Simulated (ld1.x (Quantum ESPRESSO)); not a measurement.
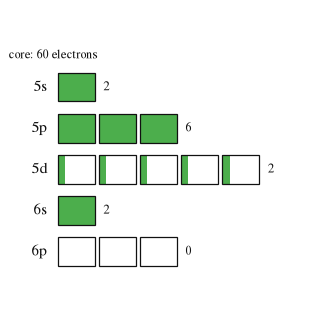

**Figure 1.** The valence shells of the reference configuration: a box for each of the 2l + 1 orbitals, shaded by the share of the shell that is filled, with the electron count at the right.

Pseudopotential generation: Hf (part 1 of 2)

- system: hafnium (Hf, Z = 72), core [Kr] 4d10 4f14, reference valence 5s2 5p6 5d2 6s2 6p0, valence charge 12.
- method: TM semilocal potential, LDA (PZ), scalar-relativistic, made with ld1.x (Quantum ESPRESSO) 7.5

## The input
```
 &input
   title='Hf', zed=72., rel=1, dft='PZ', iswitch=3,
   config='[Xe] 4f14 5d2 6s2 6p0',
   nld=3, rlderiv=2.85, eminld=-7.0, emaxld=5.0, deld=0.02
 /
 &inputp
   pseudotype=1, tm=.true., lloc=1,
   nlcc=.true., new_core_ps=.true.,
   file_pseudopw='Hf.pp', file_wfcaegen='ae.wfc', file_wfcncgen='nc.wfc'
 /
3
5S  1  0   2.00   0.00  1.45  1.45  0.0
5D  3  2   2.00   0.00  2.60  2.60  0.0
5P  2  1   6.00   0.00  2.20  2.20  0.0
 &test
   configts(1)='5s2 5p6 5d2 6s2 6p0'
 /
```

## Input of the test run
```
 &input
   title='Hf', zed=72., rel=1, dft='PZ', iswitch=2,
   config='[Xe] 4f14 5d2 6s2 6p0'
 /
 &test
   file_pseudo='Hf.pp', nconf=10,
   configts(1)='5s2 5p6 5d2 6s2 6p0',
   configts(2)='5s2 5p6 5d2 6s1 6p0',
   configts(3)='5s2 5p6 5d2 6s0 6p0',
   configts(4)='5s2 5p6 5d1 6s0 6p0',
   configts(5)='5s2 5p6 5d0 6s0 6p0',
   configts(6)='5s2 5p5 5d2 6s2 6p0',
   configts(7)='5s2 5p6 5d1 6s2 6p0',
   configts(8)='5s2 5p6 5d2 6s1 6p1',
   configts(9)='5s2 5p6 5d2 6s2 6p0', lsdts(9)=1,
   configts(10)='5s2 5p6 5d2 6s1 6p0', lsdts(10)=1
 /
```

Hardware: 1 CPU thread, shared host.

Launched with:
```bash
ld1.x < Hf.in > Hf.out
```

## The program's output
```
     Program LD1 v.7.5
     --------------------------- All-electron run ----------------------------

     Hf
     scalar relativistic calculation

     atomic number is 72.00
     dft =PZ   lsd =0 sic =0 latt =0  beta=0.20 tr2=1.0E-14
     Exchange-correlation= PZ
                           (   1   1   0   0   0   0   0)
     mesh =1271 r(mesh) =  99.31870 a.u. xmin = -7.00 dx = 0.01250
     1 Ry =  13.60569312 eV, c = 137.03599908

     n l     nl                  e(Ry)          e(Ha)          e(eV)
     1 0     1S 1( 2.00)     -4794.4780     -2397.2390    -65232.1967
     2 0     2S 1( 2.00)      -820.0308      -410.0154    -11157.0871
     2 1     2P 1( 6.00)      -720.3082      -360.1541     -9800.2927
     3 0     3S 1( 2.00)      -186.8054       -93.4027     -2541.6176
     3 1     3P 1( 6.00)      -157.0189       -78.5095     -2136.3510
     4 0     4S 1( 2.00)       -37.5853       -18.7926      -511.3736
     4 1     4P 1( 6.00)       -27.8086       -13.9043      -378.3558
     3 2     3D 1(10.00)      -121.7044       -60.8522     -1655.8734
     5 0     5S 1( 2.00)        -4.9368        -2.4684       -67.1680
     5 1     5P 1( 6.00)        -2.6246        -1.3123       -35.7094
     4 2     4D 1(10.00)       -15.1749        -7.5875      -206.4657
     4 3     4F 1(14.00)        -1.2519        -0.6259       -17.0323
     5 2     5D 1( 2.00)        -0.2111        -0.1056        -2.8727
     6 0     6S 1( 2.00)        -0.3872        -0.1936        -5.2686
     6 1     6P 1( 0.00)        -0.1080        -0.0540        -1.4690

     final scf error:  4.8E-16 reached in  24 iterations

     Etot =  -30138.409397 Ry,  -15069.204699 Ha, -410053.949474 eV

     Ekin =   33018.532914 Ry,   16509.266457 Ha,  449240.026205 eV
     Encl =  -74371.902231 Ry,  -37185.951116 Ha,-1011881.278731 eV
     Eh   =   11812.103472 Ry,    5906.051736 Ha,  160711.854978 eV
     Exc  =    -597.143553 Ry,    -298.571776 Ha,   -8124.551926 eV

     normalization and overlap integrals

     s(1S/1S) =  1.000000  <r> =   0.0190  <r2> =    0.0005  r(max) =   0.0120
     s(2S/2S) =  1.000000  <r> =   0.0804  <r2> =    0.0076  r(max) =   0.0679
     s(2P/2P) =  1.000000  <r> =   0.0717  <r2> =    0.0063  r(max) =   0.0556
     s(3S/3S) =  1.000000  <r> =   0.2088  <r2> =    0.0499  r(max) =   0.1917
     s(3P/3P) =  1.000000  <r> =   0.2087  <r2> =    0.0505  r(max) =   0.1893
     s(4S/4S) =  1.000000  <r> =   0.4685  <r2> =    0.2479  r(max) =   0.4375
     s(4P/4P) =  1.000000  <r> =   0.4979  <r2> =    0.2822  r(max) =   0.4599
     s(3D/3D) =  1.000000  <r> =   0.1890  <r2> =    0.0419  r(max) =   0.1550
     s(5S/5S) =  1.000000  <r> =   1.1343  <r2> =    1.4489  r(max) =   1.0109
     s(5P/5P) =  1.000000  <r> =   1.3431  <r2> =    2.0542  r(max) =   1.1599
     s(4D/4D) =  1.000000  <r> =   0.5354  <r2> =    0.3327  r(max) =   0.4716
     s(4F/4F) =  1.000000  <r> =   0.6772  <r2> =    0.5954  r(max) =   0.4542
     s(5D/5D) =  1.000000  <r> =   2.4926  <r2> =    7.7805  r(max) =   1.7089
     s(6S/6S) =  1.000000  <r> =   3.4238  <r2> =   13.3774  r(max) =   2.8888
     s(6P/6P) =  1.000000  <r> =   5.0253  <r2> =   29.3667  r(max) =   4.0484

     ------------------------ End of All-electron run ------------------------

     --------------------- Generating NC pseudopotential ---------------------

      Generating local pot.: lloc=1, matching radius rcloc =   2.2000

      Computing core charge for nlcc:

       r > 0.91 : true rho core
      Core charge pseudized with two Bessel functions
      Integrated core pseudo-charge :  28.57

      Wfc   5S  rcut= 1.453  Using Troullier-Martins method

      Wfc   5D  rcut= 2.581  Using Troullier-Martins method

     ------------------- End of pseudopotential generation -------------------

     --------------------------- All-electron run ----------------------------

     Hf
     scalar relativistic calculation

     atomic number is 72.00
     dft =PZ   lsd =0 sic =0 latt =0  beta=0.20 tr2=1.0E-14
     Exchange-correlation= PZ
                           (   1   1   0   0   0   0   0)
     mesh =1271 r(mesh) =  99.31870 a.u. xmin = -7.00 dx = 0.01250
     1 Ry =  13.60569312 eV, c = 137.03599908

     n l     nl                  e(Ry)          e(Ha)          e(eV)
     1 0     1S 1( 2.00)     -4794.4780     -2397.2390    -65232.1967
     2 0     2S 1( 2.00)      -820.0308      -410.0154    -11157.0871
     2 1     2P 1( 6.00)      -720.3082      -360.1541     -9800.2927
     3 0     3S 1( 2.00)      -186.8054       -93.4027     -2541.6176
     3 1     3P 1( 6.00)      -157.0189       -78.5095     -2136.3510
     4 0     4S 1( 2.00)       -37.5853       -18.7926      -511.3736
     4 1     4P 1( 6.00)       -27.8086       -13.9043      -378.3558
     3 2     3D 1(10.00)      -121.7044       -60.8522     -1655.8734
     5 0     5S 1( 2.00)        -4.9368        -2.4684       -67.1680
     5 1     5P 1( 6.00)        -2.6246        -1.3123       -35.7094
     4 2     4D 1(10.00)       -15.1749        -7.5875      -206.4657
     4 3     4F 1(14.00)        -1.2519        -0.6259       -17.0323
     5 2     5D 1( 2.00)        -0.2111        -0.1056        -2.8727
     6 0     6S 1( 2.00)        -0.3872        -0.1936        -5.2686
     6 1     6P 1( 0.00)        -0.1080        -0.0540        -1.4690

     final scf error:  4.8E-16 reached in  24 iterations

     Etot =  -30138.409397 Ry,  -15069.204699 Ha, -410053.949474 eV

     Ekin =   33018.532914 Ry,   16509.266457 Ha,  449240.026205 eV
     Encl =  -74371.902231 Ry,  -37185.951116 Ha,-1011881.278731 eV
     Eh   =   11812.103472 Ry,    5906.051736 Ha,  160711.854978 eV
     Exc  =    -597.143553 Ry,    -298.571776 Ha,   -8124.551926 eV

     normalization and overlap integrals

     s(1S/1S) =  1.000000  <r> =   0.0190  <r2> =    0.0005  r(max) =   0.0120
     s(2S/2S) =  1.000000  <r> =   0.0804  <r2> =    0.0076  r(max) =   0.0679
     s(2P/2P) =  1.000000  <r> =   0.0717  <r2> =    0.0063  r(max) =   0.0556
     s(3S/3S) =  1.000000  <r> =   0.2088  <r2> =    0.0499  r(max) =   0.1917
     s(3P/3P) =  1.000000  <r> =   0.2087  <r2> =    0.0505  r(max) =   0.1893
     s(4S/4S) =  1.000000  <r> =   0.4685  <r2> =    0.2479  r(max) =   0.4375
     s(4P/4P) =  1.000000  <r> =   0.4979  <r2> =    0.2822  r(max) =   0.4599
     s(3D/3D) =  1.000000  <r> =   0.1890  <r2> =    0.0419  r(max) =   0.1550
     s(5S/5S) =  1.000000  <r> =   1.1343  <r2> =    1.4489  r(max) =   1.0109
     s(5P/5P) =  1.000000  <r> =   1.3431  <r2> =    2.0542  r(max) =   1.1599
     s(4D/4D) =  1.000000  <r> =   0.5354  <r2> =    0.3327  r(max) =   0.4716
     s(4F/4F) =  1.000000  <r> =   0.6772  <r2> =    0.5954  r(max) =   0.4542
     s(5D/5D) =  1.000000  <r> =   2.4926  <r2> =    7.7805  r(max) =   1.7089
     s(6S/6S) =  1.000000  <r> =   3.4238  <r2> =   13.3774  r(max) =   2.8888
     s(6P/6P) =  1.000000  <r> =   5.0253  <r2> =   29.3667  r(max) =   4.0484

     ------------------------ End of All-electron run ------------------------

     Computing logarithmic derivative in   2.83517
     Computing logarithmic derivative in   2.83517
     Computing the partial wave expansion
     R is outside the sphere for l=    0 j= 0.00
       no projector for channel:   1
     R is outside the sphere for l=    2 j= 0.00

     ---------------------- Testing the pseudopotential ----------------------

     Hf
     scalar relativistic calculation

     atomic number is 72.00   valence charge is 12.00
     dft =PZ   lsd =0 sic =0 latt =0  beta=0.20 tr2=1.0E-14
     mesh =1271 r(mesh) =  99.31870 xmin = -7.00 dx = 0.01250

     n l     nl             e AE (Ry)        e PS (Ry)    De AE-PS (Ry)
     1 0     5S   1( 2.00)       -4.93676       -4.93677        0.00002
     2 1     5P   1( 6.00)       -2.62460       -2.62460       -0.00000
     3 2     5D   1( 2.00)       -0.21114       -0.21114        0.00000
     2 0     6S   1( 2.00)       -0.38723       -0.40869        0.02145  !
     3 1     6P   1( 0.00)       -0.10797       -0.11672        0.00875  !

     eps = 2.2E-15  iter = 18

     Etot =  -30138.409397 Ry,  -15069.204699 Ha, -410053.949474 eV
     Etotps =  -188.291249 Ry,     -94.145625 Ha,   -2561.832954 eV

     Ekin =      29.533934 Ry,      14.766967 Ha,     401.829642 eV
     Encl =    -188.207551 Ry,     -94.103775 Ha,   -2560.694181 eV
     Ehrt =      75.978663 Ry,      37.989331 Ha,    1033.742366 eV
     Ecxc =    -105.321503 Ry,     -52.660752 Ha,   -1432.972053 eV
     (Ecc =     -87.295836 Ry,     -43.647918 Ha,   -1187.720358 eV)
     Epseu=      -0.274791 Ry,      -0.137396 Ha,      -3.738728 eV

     ---------------------- End of pseudopotential test ----------------------
```

## Output of the test run (extracts)
```
     ---------------------- Testing the pseudopotential ----------------------

     Hf
     scalar relativistic calculation

     atomic number is 72.00   valence charge is 12.00
     dft =PZ   lsd =0 sic =0 latt =0  beta=0.20 tr2=1.0E-14
     mesh =1271 r(mesh) =  99.31870 xmin = -7.00 dx = 0.01250

     n l     nl             e AE (Ry)        e PS (Ry)    De AE-PS (Ry)
     1 0     5S   1( 2.00)       -4.93676       -4.93677        0.00002
     2 1     5P   1( 6.00)       -2.62460       -2.62460        0.00000
     3 2     5D   1( 2.00)       -0.21114       -0.21114        0.00000
     2 0     6S   1( 2.00)       -0.38723       -0.40869        0.02145  !
     3 1     6P   1( 0.00)       -0.10797       -0.11672        0.00875  !

     eps = 2.2E-15  iter = 18

     Etot =  -30138.409397 Ry,  -15069.204699 Ha, -410053.949474 eV
     Etotps =  -188.291250 Ry,     -94.145625 Ha,   -2561.832972 eV

     Ekin =      29.384714 Ry,      14.692357 Ha,     399.799396 eV
     Encl =    -188.207551 Ry,     -94.103775 Ha,   -2560.694176 eV
     Ehrt =      75.978662 Ry,      37.989331 Ha,    1033.742365 eV
     Ecxc =    -105.321503 Ry,     -52.660752 Ha,   -1432.972051 eV
     (Ecc =     -87.295836 Ry,     -43.647918 Ha,   -1187.720358 eV)
     Epseu=      -0.125573 Ry,      -0.062786 Ha,      -1.708504 eV

     ---------------------- End of pseudopotential test ----------------------

     ---------------------- Testing the pseudopotential ----------------------

     Hf
     scalar relativistic calculation

     atomic number is 72.00   valence charge is 12.00
     dft =PZ   lsd =0 sic =0 latt =0  beta=0.20 tr2=1.0E-14
     mesh =1271 r(mesh) =  99.31870 xmin = -7.00 dx = 0.01250

     n l     nl             e AE (Ry)        e PS (Ry)    De AE-PS (Ry)
     1 0     5S   1( 2.00)       -5.45345       -5.48136        0.02791  !
     2 1     5P   1( 6.00)       -3.14122       -3.16697        0.02575  !
     3 2     5D   1( 2.00)       -0.69706       -0.71955        0.02250  !
     2 0     6S   1( 1.00)       -0.82771       -0.87833        0.05062  !
     3 1     6P   1( 0.00)       -0.47939       -0.52056        0.04117  !

     eps = 8.6E-16  iter = 18

     Etot =  -30137.806834 Ry,  -15068.903417 Ha, -410045.751188 eV
     Etotps =  -187.653332 Ry,     -93.826666 Ha,   -2553.153653 eV
     dEtot_ae =       0.602563 Ry
     dEtot_ps =       0.637918 Ry,   Delta E=      -0.035355 Ry

     Ekin =      29.243417 Ry,      14.621708 Ha,     397.876952 eV
     Encl =    -181.797514 Ry,     -90.898757 Ha,   -2473.481183 eV
     Ehrt =      69.849535 Ry,      34.924768 Ha,     950.351339 eV
     Ecxc =    -104.844453 Ry,     -52.422227 Ha,   -1426.481458 eV
     (Ecc =     -87.295836 Ry,     -43.647918 Ha,   -1187.720358 eV)
     Epseu=      -0.104317 Ry,      -0.052158 Ha,      -1.419302 eV

     ---------------------- End of pseudopotential test ----------------------

     ---------------------- Testing the pseudopotential ----------------------

     Hf
     scalar relativistic calculation

     atomic number is 72.00   valence charge is 12.00
     dft =PZ   lsd =0 sic =0 latt =0  beta=0.20 tr2=1.0E-14
     mesh =1271 r(mesh) =  99.31870 xmin = -7.00 dx = 0.01250

     n l     nl             e AE (Ry)        e PS (Ry)    De AE-PS (Ry)
     1 0     5S   1( 2.00)       -6.05513       -6.11819        0.06306  !
     2 1     5P   1( 6.00)       -3.74035       -3.79801        0.05767  !
     3 2     5D   1( 2.00)       -1.25073       -1.30338        0.05265  !
     2 0     6S   1( 0.00)       -1.30828       -1.40506        0.09678  !
     3 1     6P   1( 0.00)       -0.89133       -0.98775        0.09642  !

     eps = 2.4E-15  iter = 15

     Etot =  -30136.740928 Ry,  -15068.370464 Ha, -410031.248793 eV
     Etotps =  -186.515699 Ry,     -93.257849 Ha,   -2537.675356 eV
     dEtot_ae =       1.668469 Ry
     dEtot_ps =       1.775552 Ry,   Delta E=      -0.107083 Ry

     Ekin =      28.823926 Ry,      14.411963 Ha,     392.169491 eV
     Encl =    -174.266522 Ry,     -87.133261 Ha,   -2371.016816 eV
     Ehrt =      63.291060 Ry,      31.645530 Ha,     861.118738 eV
     Ecxc =    -104.282015 Ry,     -52.141008 Ha,   -1418.829099 eV
     (Ecc =     -87.295836 Ry,     -43.647918 Ha,   -1187.720358 eV)
     Epseu=      -0.082147 Ry,      -0.041074 Ha,      -1.117671 eV

     ---------------------- End of pseudopotential test ----------------------

     ---------------------- Testing the pseudopotential ----------------------

     Hf
     scalar relativistic calculation

     atomic number is 72.00   valence charge is 12.00
     dft =PZ   lsd =0 sic =0 latt =0  beta=0.20 tr2=1.0E-14
     mesh =1271 r(mesh) =  99.31870 xmin = -7.00 dx = 0.01250

     n l     nl             e AE (Ry)        e PS (Ry)    De AE-PS (Ry)
     1 0     5S   1( 2.00)       -6.95108       -7.02636        0.07528  !
     2 1     5P   1( 6.00)       -4.61533       -4.68481        0.06948  !
     3 2     5D   1( 1.00)       -2.01572       -2.08219        0.06647  !
     2 0     6S   1( 0.00)       -1.91984       -2.05819        0.13835  !
     3 1     6P   1( 0.00)       -1.41460       -1.56431        0.14971  !

     eps = 1.1E-15  iter = 12

     Etot =  -30135.116480 Ry,  -15067.558240 Ha, -410009.147058 eV
     Etotps =  -184.831350 Ry,     -92.415675 Ha,   -2514.758623 eV
     dEtot_ae =       3.292917 Ry
     dEtot_ps =       3.459901 Ry,   Delta E=      -0.166984 Ry

     Ekin =      26.940418 Ry,      13.470209 Ha,     366.543065 eV
     Encl =    -162.974111 Ry,     -81.487055 Ha,   -2217.375737 eV
     Ehrt =      54.817815 Ry,      27.408907 Ha,     745.834364 eV
     Ecxc =    -103.456900 Ry,     -51.728450 Ha,   -1407.602832 eV
     (Ecc =     -87.295836 Ry,     -43.647918 Ha,   -1187.720358 eV)
     Epseu=      -0.158572 Ry,      -0.079286 Ha,      -2.157483 eV

     ---------------------- End of pseudopotential test ----------------------

     ---------------------- Testing the pseudopotential ----------------------

     Hf
     scalar relativistic calculation

     atomic number is 72.00   valence charge is 12.00
     dft =PZ   lsd =0 sic =0 latt =0  beta=0.20 tr2=1.0E-14
     mesh =1271 r(mesh) =  99.31870 xmin = -7.00 dx = 0.01250

     n l     nl             e AE (Ry)        e PS (Ry)    De AE-PS (Ry)
     1 0     5S   1( 2.00)       -7.95251       -8.03980        0.08729  !
     2 1     5P   1( 6.00)       -5.58761       -5.66970        0.08209  !
     3 2     5D   1( 0.00)       -2.86914       -2.95058        0.08144  !
     2 0     6S   1( 0.00)       -2.58170       -2.77693        0.19523  !
     3 1     6P   1( 0.00)       -1.98662       -2.21084        0.22422  !

     eps = 2.9E-15  iter =  9

     Etot =  -30132.680908 Ry,  -15066.340454 Ha, -409976.009404 eV
     Etotps =  -182.321578 Ry,     -91.160789 Ha,   -2480.611434 eV
     dEtot_ae =       5.728490 Ry
     dEtot_ps =       5.969673 Ry,   Delta E=      -0.241183 Ry

     Ekin =      24.435532 Ry,      12.217766 Ha,     332.462353 eV
     Encl =    -150.232599 Ry,     -75.116299 Ha,   -2044.018638 eV
     Ehrt =      46.255471 Ry,      23.127736 Ha,     629.337749 eV
     Ecxc =    -102.524017 Ry,     -51.262008 Ha,   -1394.910311 eV
     (Ecc =     -87.295836 Ry,     -43.647918 Ha,   -1187.720358 eV)
     Epseu=      -0.255965 Ry,      -0.127983 Ha,      -3.482588 eV

     ---------------------- End of pseudopotential test ----------------------

     ---------------------- Testing the pseudopotential ----------------------

     Hf
     scalar relativistic calculation

     atomic number is 72.00   valence charge is 12.00
     dft =PZ   lsd =0 sic =0 latt =0  beta=0.20 tr2=1.0E-14
     mesh =1271 r(mesh) =  99.31870 xmin = -7.00 dx = 0.01250

     n l     nl             e AE (Ry)        e PS (Ry)    De AE-PS (Ry)
     1 0     5S   1( 2.00)       -5.82323       -5.85706        0.03383  !
     2 1     5P   1( 5.00)       -3.47081       -3.49911        0.02830  !
     3 2     5D   1( 2.00)       -0.89459       -0.90325        0.00867  !
     2 0     6S   1( 2.00)       -0.92331       -0.96945        0.04614  !
     3 1     6P   1( 0.00)       -0.53448       -0.57222        0.03774  !

     eps = 4.8E-15  iter = 15

     Etot =  -30135.379899 Ry,  -15067.689949 Ha, -410012.731045 eV
     Etotps =  -185.244282 Ry,     -92.622141 Ha,   -2520.376852 eV
     dEtot_ae =       3.029499 Ry
     dEtot_ps =       3.046969 Ry,   Delta E=      -0.017470 Ry

     Ekin =      28.970026 Ry,      14.485013 Ha,     394.157287 eV
     Encl =    -176.577952 Ry,     -88.288976 Ha,   -2402.465421 eV
     Ehrt =      66.656621 Ry,      33.328310 Ha,     906.909528 eV
     Ecxc =    -104.242441 Ry,     -52.121221 Ha,   -1418.290663 eV
     (Ecc =     -87.295836 Ry,     -43.647918 Ha,   -1187.720358 eV)
     Epseu=      -0.050536 Ry,      -0.025268 Ha,      -0.687583 eV

     ---------------------- End of pseudopotential test ----------------------

     ---------------------- Testing the pseudopotential ----------------------

     Hf
     scalar relativistic calculation

     atomic number is 72.00   valence charge is 12.00
     dft =PZ   lsd =0 sic =0 latt =0  beta=0.20 tr2=1.0E-14
     mesh =1271 r(mesh) =  99.31870 xmin = -7.00 dx = 0.01250

     n l     nl             e AE (Ry)        e PS (Ry)    De AE-PS (Ry)
     1 0     5S   1( 2.00)       -5.62683       -5.63463        0.00779  !
     2 1     5P   1( 6.00)       -3.30295       -3.31122        0.00827  !
     3 2     5D   1( 1.00)       -0.80474       -0.81439        0.00965  !
     2 0     6S   1( 2.00)       -0.88869       -0.93040        0.04171  !
     3 1     6P   1( 0.00)       -0.51785       -0.55153        0.03368  !

     eps = 1.1E-15  iter = 17

     Etot =  -30137.914757 Ry,  -15068.957379 Ha, -410047.219552 eV
     Etotps =  -187.791449 Ry,     -93.895724 Ha,   -2555.032822 eV
     dEtot_ae =       0.494640 Ry
     dEtot_ps =       0.499802 Ry,   Delta E=      -0.005162 Ry

     Ekin =      28.302526 Ry,      14.151263 Ha,     385.075483 eV
     Encl =    -179.575038 Ry,     -89.787519 Ha,   -2443.242854 eV
     Ehrt =      68.383633 Ry,      34.191817 Ha,     930.406729 eV
     Ecxc =    -104.715217 Ry,     -52.357608 Ha,   -1424.723103 eV
     (Ecc =     -87.295836 Ry,     -43.647918 Ha,   -1187.720358 eV)
     Epseu=      -0.187354 Ry,      -0.093677 Ha,      -2.549077 eV
```

(Continued in part 2.) Outcome of the run: generated; the pseudo-atom misses its reference levels by up to 0.29 eV (6s, which has no pseudo-wave of its own).

The calculation behind this took 1.9 s of wall time on one thread (processor not recorded).
